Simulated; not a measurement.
## C4H12Sn (charge +1): geometry relaxation

C4H12Sn, charge +1, multiplicity 2, computed with HF/STO-3G, UHF.

The geometry was optimised with HF/STO-3G. Figures and captions count atoms from 1; the log counts them from 0 in places.

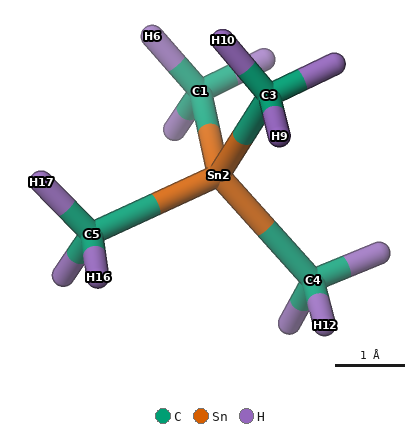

Figure 1. The starting structure (stick view, seen at a tilt; atoms are numbered from 1 in the order of the input). Sticks mark near contacts.

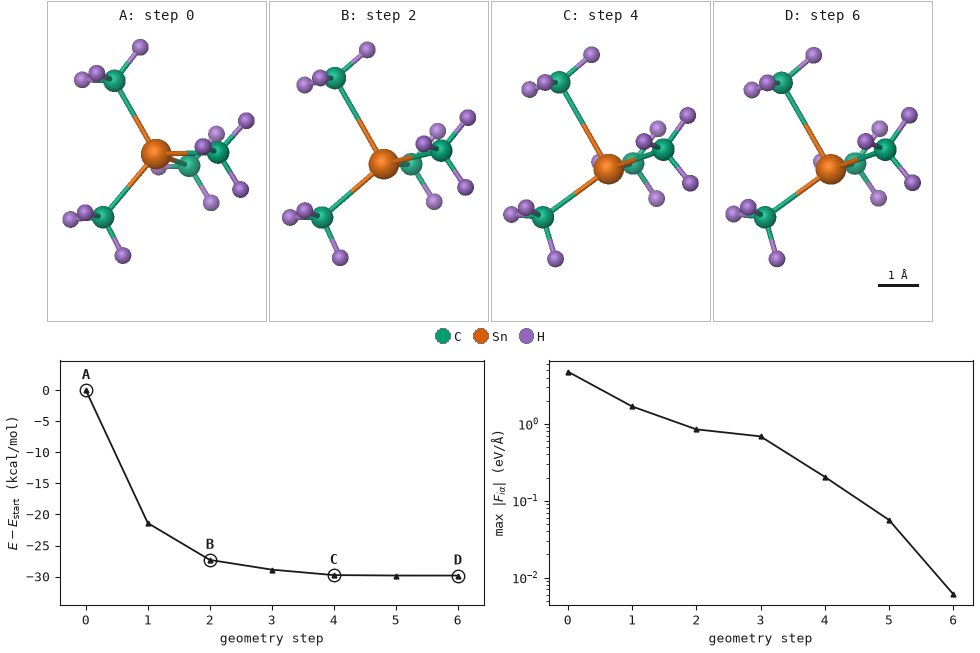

Figure 2. Frames of the relaxation (ball-and-stick view, seen at a tilt) above the curves, on which the letters mark them (the first geometry is step 0 here and step 1 in the log).

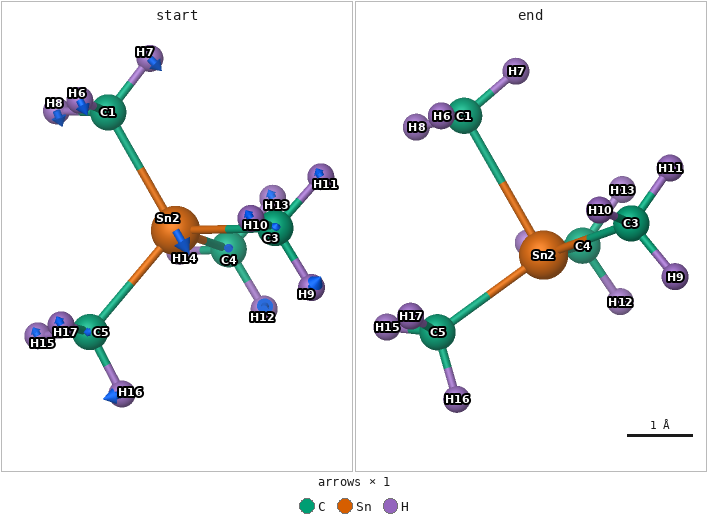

Figure 3. Before (left) and after (right) the relaxation, at one scale (ball-and-stick view, seen at a tilt). The blue arrows give the displacements, at true length. Sn2 moves most after the best rigid fit: 0.44 Å. Largest moves by element: Sn 0.44 Å, H 0.32 Å, C 0.10 Å. Among the contacts that change: C1–Sn2 2.111 → 2.492 Å, Sn2–C3 2.111 → 2.093 Å, C1–H6 1.082 → 1.088 Å. Among the angles that change: C1–Sn2–C3 109.5° → 95.9°, Sn2–C1–H6 111.9° → 100.5°, H6–C1–H7 106.9° → 116.8°. After 6 geometry steps the energy has fallen by 29.8 kcal/mol. The largest force component goes from 4.8 to 0.0061 eV/Å. (Atoms are counted from 1 in the order of the input.)

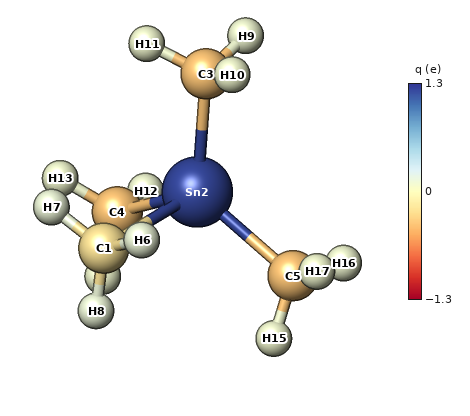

Figure 4. Mulliken charges, as the colour of each atom (ball-and-stick view, seen at a tilt; atoms are numbered from 1 in the order of the input). By element: C −0.39 to −0.21, Sn +1.21 and H +0.09 to +0.13 e.

The input and output of the run follow.

**Input file**
```yaml
crystal:
  periodic: [false, false, false]
  atoms:
    - symbol: C
      position_ang: [-0.443662, 0.832472, -1.888732]
    - symbol: Sn
      position_ang: [0.000002, 0.000002, 0.000006]
    - symbol: C
      position_ang: [2.048844, 0.276982, 0.427443]
    - symbol: C
      position_ang: [-0.442008, -2.064320, -0.019395]
    - symbol: C
      position_ang: [-1.163178, 0.954866, 1.480690]
    - symbol: H
      position_ang: [-0.232863, 1.893196, -1.921874]
    - symbol: H
      position_ang: [0.134228, 0.371490, -2.678801]
    - symbol: H
      position_ang: [-1.486775, 0.710196, -2.148793]
    - symbol: H
      position_ang: [2.319568, -0.135393, 1.390420]
    - symbol: H
      position_ang: [2.319323, 1.324441, 0.445876]
    - symbol: H
      position_ang: [2.682737, -0.199268, -0.308788]
    - symbol: H
      position_ang: [-0.222760, -2.532996, 0.930838]
    - symbol: H
      position_ang: [0.129990, -2.592523, -0.770720]
    - symbol: H
      position_ang: [-1.486779, -2.251411, -0.229441]
    - symbol: H
      position_ang: [-2.223313, 0.834737, 1.300820]
    - symbol: H
      position_ang: [-0.964177, 0.559045, 2.467803]
    - symbol: H
      position_ang: [-0.969195, 2.018482, 1.522659]
basis:
  gaussian:
    orbitals: STO-3G
total_charge: 1
magnetization:
  spin_polarized: true
  initial_magnetization: 1
hamiltonian:
  xc: hf
relax: {}
```

Launch command:
```bash
dft run run.yaml --threads 1 --pin off --max-ram 3480MiB --events-out events.jsonl --progress --plain --runs-dir runs
```

**Output**
```
The last accepted step is kept in runs//last_step.txt (removed where the run ends without a failure and the disk answers)
Functional definition: HF
  name "HF"
  exchange = exact_x
  correlation = 0
862 factors; integrals over basis functions are off by at most 1.3e-5 eV
mean field evaluation 1: about -166523.9309 eV, gradient 1.1e1 eV
mean field evaluation 2: about -166524.0411 eV, gradient 1.1e1 eV
mean field evaluation 4: about -166525.2352 eV, gradient 1.8e0 eV
mean field evaluation 8: about -166525.3706 eV, gradient 2.6e-1 eV
mean field evaluation 16: about -166525.0473 eV, gradient 1.5e0 eV
mean field evaluation 32: about -166524.9545 eV, gradient 4.8e0 eV
mean field evaluation 64: about -166525.3753 eV, gradient 2.4e-1 eV
mean field evaluation 96: about -166525.2506 eV, gradient 7.2e-1 eV
mean field evaluation 128: about -166525.2392 eV, gradient 6.9e-1 eV
mean field evaluation 160: about -166523.7782 eV, gradient 1.2e1 eV
mean field evaluation 192: about -166525.0094 eV, gradient 7.6e-1 eV
mean field -166525.38217420 eV, -6119.6949199439 hartree, gradient 2.2e-5 eV, S^2 0.762210; 6 other end points of the search recorded, 0 dependent functions left out
the calculation of the forces begins
reference -166525.38217420 eV, -6119.6949199439 hartree; 43, 42 occupied and 16, 17 virtual orbitals, 862 factors
relax step   1: F+E_penalty+E_count = -166525.38217420 eV  Δ(F+E_penalty+E_count) = +0.000e0 eV  max|allowed force component| = 4.784e0 eV/Å  Δτ_max = 0.0000 Å  (337 SCF iters, accepted)
these checks for a lower state are left out or cut short: starts, cluster_reference, orbital_swaps, neighbouring_geometries, increment
862 factors; integrals over basis functions are off by at most 2.0e-5 eV
mean field -166526.30950575 eV, -6119.7289987496 hartree, gradient 1.7e-5 eV, S^2 0.759847; 1 other end points of the search recorded, 0 dependent functions left out
the calculation of the forces begins
reference -166526.30950575 eV, -6119.7289987496 hartree; 43, 42 occupied and 16, 17 virtual orbitals, 862 factors
relax step   2: F+E_penalty+E_count = -166526.30950575 eV  Δ(F+E_penalty+E_count) = -9.273e-1 eV  max|allowed force component| = 1.687e0 eV/Å  Δτ_max = 0.1945 Å  (43 SCF iters, accepted)
these checks for a lower state are left out or cut short: starts, cluster_reference, orbital_swaps, neighbouring_geometries, increment
862 factors; integrals over basis functions are off by at most 3.0e-5 eV
mean field -166526.56658918 eV, -6119.7384463914 hartree, gradient 1.3e-5 eV, S^2 0.759414; 0 other end points of the search recorded, 0 dependent functions left out
the calculation of the forces begins
reference -166526.56658918 eV, -6119.7384463914 hartree; 43, 42 occupied and 16, 17 virtual orbitals, 862 factors
relax step   3: F+E_penalty+E_count = -166526.56658918 eV  Δ(F+E_penalty+E_count) = -2.571e-1 eV  max|allowed force component| = 8.489e-1 eV/Å  Δτ_max = 0.1854 Å  (35 SCF iters, accepted)
these checks for a lower state are left out or cut short: starts, cluster_reference, orbital_swaps, neighbouring_geometries, increment
868 factors; integrals over basis functions are off by at most 1.3e-5 eV
mean field -166526.63447165 eV, -6119.7409410262 hartree, gradient 2.7e-5 eV, S^2 0.759111; 0 other end points of the search recorded, 0 dependent functions left out
the calculation of the forces begins
reference -166526.63447165 eV, -6119.7409410262 hartree; 43, 42 occupied and 16, 17 virtual orbitals, 868 factors
relax step   4: F+E_penalty+E_count = -166526.63447165 eV  Δ(F+E_penalty+E_count) = -6.788e-2 eV  max|allowed force component| = 6.873e-1 eV/Å  Δτ_max = 0.0981 Å  (34 SCF iters, accepted)
these checks for a lower state are left out or cut short: starts, cluster_reference, orbital_swaps, neighbouring_geometries, increment
868 factors; integrals over basis functions are off by at most 1.3e-5 eV
mean field evaluation 224: about -166526.6726 eV, gradient 1.9e-4 eV
mean field -166526.67257894 eV, -6119.7423414432 hartree, gradient 2.6e-5 eV, S^2 0.759014; 0 other end points of the search recorded, 0 dependent functions left out
the calculation of the forces begins
reference -166526.67257894 eV, -6119.7423414432 hartree; 43, 42 occupied and 16, 17 virtual orbitals, 868 factors
relax step   5: F+E_penalty+E_count = -166526.67257894 eV  Δ(F+E_penalty+E_count) = -3.811e-2 eV  max|allowed force component| = 2.044e-1 eV/Å  Δτ_max = 0.0768 Å  (34 SCF iters, accepted)
these checks for a lower state are left out or cut short: starts, cluster_reference, orbital_swaps, neighbouring_geometries, increment
868 factors; integrals over basis functions are off by at most 1.4e-5 eV
mean field -166526.67558637 eV, -6119.7424519641 hartree, gradient 2.3e-5 eV, S^2 0.758814; 0 other end points of the search recorded, 0 dependent functions left out
the calculation of the forces begins
reference -166526.67558637 eV, -6119.7424519641 hartree; 43, 42 occupied and 16, 17 virtual orbitals, 868 factors
relax step   6: F+E_penalty+E_count = -166526.67558637 eV  Δ(F+E_penalty+E_count) = -3.007e-3 eV  max|allowed force component| = 5.616e-2 eV/Å  Δτ_max = 0.0226 Å  (27 SCF iters, accepted)
these checks for a lower state are left out or cut short: starts, cluster_reference, orbital_swaps, neighbouring_geometries, increment
868 factors; integrals over basis functions are off by at most 1.4e-5 eV
mean field -166526.67583005 eV, -6119.7424609195 hartree, gradient 2.5e-5 eV, S^2 0.758882; 0 other end points of the search recorded, 0 dependent functions left out
the calculation of the forces begins
reference -166526.67583005 eV, -6119.7424609195 hartree; 43, 42 occupied and 16, 17 virtual orbitals, 868 factors
relax step   7: F+E_penalty+E_count = -166526.67583005 eV  Δ(F+E_penalty+E_count) = -2.437e-4 eV  max|allowed force component| = 6.085e-3 eV/Å  Δτ_max = 0.0054 Å  (28 SCF iters, accepted)
868 factors; integrals over basis functions are off by at most 1.4e-5 eV
mean field -166526.67583005 eV, -6119.7424609195 hartree, gradient 2.5e-5 eV, S^2 0.758882; 1 other end points of the search recorded, 0 dependent functions left out
the calculation of the forces begins
reference -166526.67583005 eV, -6119.7424609195 hartree; 43, 42 occupied and 16, 17 virtual orbitals, 868 factors
Total energy: -166526.67583005 eV, -6119.7424609195 hartree
Atom 0 at    -0.431503     0.808804    -1.835239 Å, force     0.000926    -0.001923     0.004318 eV/Å
Atom 1 at     0.092639    -0.173733     0.394192 Å, force    -0.000336     0.000613    -0.001393 eV/Å
Atom 2 at     2.125867     0.321384     0.375146 Å, force    -0.001181     0.000125    -0.000830 eV/Å
Atom 3 at    -0.478916    -2.127356    -0.091810 Å, force     0.000063     0.001288    -0.000489 eV/Å
Atom 4 at    -1.233117     1.030150     1.477038 Å, force     0.000453    -0.000292    -0.001268 eV/Å
Atom 5 at    -0.157427     1.847061    -1.662641 Å, force    -0.001202    -0.003058    -0.001804 eV/Å
Atom 6 at     0.232526     0.225442    -2.468990 Å, force    -0.002578     0.002535     0.000986 eV/Å
Atom 7 at    -1.494109     0.587223    -1.903505 Å, force     0.003418     0.001338    -0.000998 eV/Å
Atom 8 at     2.598960    -0.018757     1.288997 Å, force     0.001100    -0.002726     0.006016 eV/Å
Atom 9 at     2.281713     1.390255     0.311893 Å, force     0.001125     0.000467    -0.003477 eV/Å
Atom 10 at     2.648482    -0.145125    -0.449483 Å, force     0.000554     0.002830    -0.002324 eV/Å
Atom 11 at    -0.333130    -2.779536     0.761445 Å, force     0.001495    -0.002355     0.006085 eV/Å
Atom 12 at     0.107720    -2.529839    -0.907068 Å, force    -0.002327     0.000002    -0.002804 eV/Å
Atom 13 at    -1.523798    -2.187088    -0.366438 Å, force     0.000189    -0.000393    -0.003720 eV/Å
Atom 14 at    -2.258226     0.889885     1.160418 Å, force    -0.000665     0.003100    -0.001954 eV/Å
Atom 15 at    -1.185130     0.780106     2.530514 Å, force     0.001611    -0.002832     0.005853 eV/Å
Atom 16 at    -0.992570     2.081121     1.385541 Å, force    -0.002644     0.001281    -0.002198 eV/Å
Dipole moment:    -0.078704     0.147571    -0.334844 e Å
```

**Trajectory as extended XYZ (Å, eV, eV/Å), 7 frames, from step=1 to step=7**
```
17
Properties=species:S:1:pos:R:3:forces:R:3 step=1 energy=-166525.38217
C    -0.4437    0.8325   -1.8887   -1.0925   2.0502  -4.6515
Sn    0.0000    0.0000    0.0000    1.1245  -2.1086   4.7844
C     2.0488    0.2770    0.4274    0.3639   0.6310  -1.0965
C    -0.4420   -2.0643   -0.0194   -0.4334  -0.1142  -1.2378
C    -1.1632    0.9549    1.4807   -0.6615   0.8468  -0.7608
H    -0.2329    1.8932   -1.9219    0.4656   0.4780   1.1183
H     0.1342    0.3715   -2.6788    0.8062  -0.9343   0.4158
H    -1.4868    0.7102   -2.1488   -0.6984  -0.6200   0.9078
H     2.3196   -0.1354    1.3904   -0.4489  -0.1928   0.1735
H     2.3193    1.3244    0.4459    0.0378   0.0369   0.0395
H     2.6827   -0.1993   -0.3088    0.0545  -0.0360   0.0030
H    -0.2228   -2.5330    0.9308    0.1794   0.3945   0.2848
H     0.1300   -2.5925   -0.7707    0.0321  -0.0589  -0.0005
H    -1.4868   -2.2514   -0.2294   -0.0450  -0.0393   0.0241
H    -2.2233    0.8347    1.3008   -0.0514  -0.0137   0.0375
H    -0.9642    0.5590    2.4678    0.3591  -0.3629  -0.0911
H    -0.9692    2.0185    1.5227    0.0080   0.0433   0.0497
17
Properties=species:S:1:pos:R:3:forces:R:3 step=2 energy=-166526.30951
C    -0.4533    0.8506   -1.9298   -0.3963   0.7435  -1.6870
Sn    0.0409   -0.0767    0.1740   -0.0162   0.0284  -0.0648
C     2.0948    0.3156    0.3717   -0.4992  -0.4161   0.5977
C    -0.4716   -2.0966   -0.0886    0.3194   0.3521   0.7447
C    -1.2146    1.0140    1.4569    0.5559  -0.6387   0.2525
H    -0.1962    1.9159   -1.8242   -0.0355  -0.5389   0.2355
H     0.1940    0.2985   -2.6287   -0.1883   0.0940   0.5503
H    -1.5289    0.6585   -2.0653    0.4860  -0.0469   0.3300
H     2.2632   -0.1311    1.3548    0.5906   0.2669  -0.2544
H     2.3693    1.3594    0.4301   -0.0965   0.0307  -0.0470
H     2.7381   -0.1876   -0.3361   -0.0846  -0.0155  -0.0697
H    -0.2177   -2.4711    0.9062   -0.2429  -0.5136  -0.4028
H     0.1211   -2.6415   -0.8096    0.0335   0.0964  -0.0493
H    -1.5202   -2.2946   -0.2602   -0.0165   0.1027  -0.0328
H    -2.2753    0.8690    1.3087    0.0169  -0.0366  -0.1026
H    -0.9414    0.5466    2.4062   -0.4823   0.4930   0.0970
H    -1.0022    2.0709    1.5341    0.0560  -0.0015  -0.0972
17
Properties=species:S:1:pos:R:3:forces:R:3 step=3 energy=-166526.56659
C    -0.4604    0.8637   -1.9596   -0.0625   0.1151  -0.2617
Sn    0.0608   -0.1140    0.2586    0.0547  -0.1011   0.2298
C     2.1107    0.3089    0.3930    0.1122  -0.2652   0.5880
C    -0.4695   -2.1164   -0.0697    0.1453  -0.2341   0.5940
C    -1.2165    1.0110    1.4841    0.1548  -0.2746   0.5739
H    -0.1846    1.9162   -1.7893   -0.1411  -0.5590  -0.0745
H     0.2108    0.2758   -2.6052   -0.3487   0.3020   0.3537
H    -1.5364    0.6411   -2.0336    0.5690   0.1104   0.0537
H     2.4444   -0.0940    1.3667   -0.0972   0.3875  -0.8282
H     2.3274    1.3718    0.3821   -0.0049  -0.1435   0.0207
H     2.6960   -0.1727   -0.3832   -0.0532   0.0598   0.1211
H    -0.2654   -2.6478    0.8777   -0.2246   0.2720  -0.8489
H     0.1181   -2.5901   -0.8489   -0.0769   0.0354   0.1171
H    -1.5214   -2.2449   -0.3017    0.1383  -0.0105   0.0443
H    -2.2656    0.8732    1.2447    0.1302   0.0216   0.0610
H    -1.0544    0.6455    2.5146   -0.2585   0.4207  -0.7754
H    -0.9938    2.0726    1.4699   -0.0367  -0.1364   0.0314
17
Properties=species:S:1:pos:R:3:forces:R:3 step=4 energy=-166526.63447
C    -0.4440    0.8327   -1.8894   -0.0577   0.1069  -0.2429
Sn    0.0748   -0.1402    0.3182    0.0552  -0.1040   0.2358
C     2.1199    0.3170    0.3810    0.2423  -0.1772   0.4732
C    -0.4756   -2.1227   -0.0843    0.0748  -0.3346   0.4430
C    -1.2270    1.0232    1.4788    0.0262  -0.1317   0.5439
H    -0.1700    1.8796   -1.7214   -0.0746  -0.3078  -0.0314
H     0.2228    0.2488   -2.5325   -0.1874   0.1602   0.2014
H    -1.5141    0.6121   -1.9642    0.3115   0.0560   0.0384
H     2.5287   -0.0570    1.3325   -0.2117   0.2752  -0.6566
H     2.3098    1.3842    0.3428   -0.0234  -0.1193   0.0209
H     2.6775   -0.1556   -0.4204   -0.0615   0.0396   0.0994
H    -0.2995   -2.7214    0.8228   -0.1400   0.3449  -0.6422
H     0.1098   -2.5639   -0.8838   -0.0535   0.0449   0.1010
H    -1.5254   -2.2203   -0.3393    0.1151   0.0105   0.0442
H    -2.2669    0.8869    1.2020    0.1166   0.0024   0.0408
H    -1.1224    0.7144    2.5304   -0.1175   0.2548  -0.6873
H    -0.9984    2.0822    1.4267   -0.0144  -0.1207   0.0183
17
Properties=species:S:1:pos:R:3:forces:R:3 step=5 energy=-166526.67258
C    -0.4350    0.8156   -1.8506    0.0123  -0.0234   0.0530
Sn    0.0908   -0.1704    0.3865   -0.0189   0.0357  -0.0810
C     2.1277    0.3220    0.3748    0.0735  -0.0763   0.1889
C    -0.4796   -2.1291   -0.0927    0.0359  -0.1111   0.1822
C    -1.2345    1.0315    1.4777    0.0253  -0.0664   0.2044
H    -0.1595    1.8544   -1.6733   -0.0255  -0.0730  -0.0313
H     0.2318    0.2293   -2.4815   -0.0559   0.0533   0.0315
H    -1.4989    0.5915   -1.9150    0.0785   0.0252  -0.0126
H     2.5892   -0.0252    1.2976   -0.0659   0.0735  -0.1798
H     2.2919    1.3907    0.3172   -0.0276  -0.0281  -0.0034
H     2.6590   -0.1459   -0.4445   -0.0363   0.0076   0.0142
H    -0.3272   -2.7723    0.7723   -0.0359   0.1020  -0.1740
H     0.1063   -2.5408   -0.9048   -0.0081   0.0332   0.0192
H    -1.5260   -2.1982   -0.3624    0.0297   0.0259   0.0063
H    -2.2635    0.8923    1.1707    0.0375  -0.0078  -0.0102
H    -1.1753    0.7699    2.5327   -0.0269   0.0652  -0.1923
H    -0.9972    2.0847    1.3953    0.0082  -0.0354  -0.0151
17
Properties=species:S:1:pos:R:3:forces:R:3 step=6 energy=-166526.67559
C    -0.4303    0.8067   -1.8304   -0.0132   0.0247  -0.0562
Sn    0.0922   -0.1729    0.3923    0.0050  -0.0093   0.0210
C     2.1252    0.3216    0.3743    0.0226   0.0012   0.0082
C    -0.4790   -2.1266   -0.0926   -0.0043  -0.0234   0.0037
C    -1.2331    1.0303    1.4759   -0.0116   0.0082   0.0194
H    -0.1577    1.8454   -1.6620    0.0113   0.0234   0.0196
H     0.2320    0.2259   -2.4673    0.0225  -0.0232  -0.0036
H    -1.4925    0.5871   -1.9028   -0.0271  -0.0128   0.0128
H     2.5978   -0.0188    1.2886   -0.0056  -0.0002  -0.0023
H     2.2822    1.3905    0.3115   -0.0040  -0.0042  -0.0044
H     2.6490   -0.1449   -0.4497   -0.0060   0.0042  -0.0002
H    -0.3326   -2.7784    0.7611    0.0010   0.0058  -0.0011
H     0.1072   -2.5301   -0.9078   -0.0036   0.0061   0.0002
H    -1.5241   -2.1875   -0.3666    0.0053   0.0044  -0.0029
H    -2.2587    0.8902    1.1605    0.0059   0.0017  -0.0042
H    -1.1844    0.7799    2.5295    0.0028  -0.0019  -0.0049
H    -0.9931    2.0816    1.3853   -0.0011  -0.0047  -0.0053
17
Properties=species:S:1:pos:R:3:forces:R:3 step=7 energy=-166526.67583
C    -0.4315    0.8088   -1.8352    0.0009  -0.0019   0.0043
Sn    0.0926   -0.1737    0.3942   -0.0003   0.0006  -0.0014
C     2.1259    0.3214    0.3751   -0.0012   0.0001  -0.0008
C    -0.4789   -2.1274   -0.0918    0.0001   0.0013  -0.0005
C    -1.2331    1.0301    1.4770    0.0005  -0.0003  -0.0013
H    -0.1574    1.8471   -1.6626   -0.0012  -0.0031  -0.0018
H     0.2325    0.2254   -2.4690   -0.0026   0.0025   0.0010
H    -1.4941    0.5872   -1.9035    0.0034   0.0013  -0.0010
H     2.5990   -0.0188    1.2890    0.0011  -0.0027   0.0060
H     2.2817    1.3903    0.3119    0.0011   0.0005  -0.0035
H     2.6485   -0.1451   -0.4495    0.0006   0.0028  -0.0023
H    -0.3331   -2.7795    0.7614    0.0015  -0.0024   0.0061
H     0.1077   -2.5298   -0.9071   -0.0023   0.0000  -0.0028
H    -1.5238   -2.1871   -0.3664    0.0002  -0.0004  -0.0037
H    -2.2582    0.8899    1.1604   -0.0007   0.0031  -0.0020
H    -1.1851    0.7801    2.5305    0.0016  -0.0028   0.0059
H    -0.9926    2.0811    1.3855   -0.0026   0.0013  -0.0022
```

**Key numbers**

| quantity | value |
| --- | --- |
| outcome | converged |
| total energy | −6119.742461 hartree |
| basis functions | 59 |
| largest force | 0.007 eV/Å |
| ⟨S²⟩ | 0.759 |
| SCF solution under orbital rotations | stable |
| hardware | 1 thread of Intel Xeon (Granite Rapids), 12 GiB of memory available, shared host |
| wall time | 29 s |
| peak memory | 0.24 GiB |
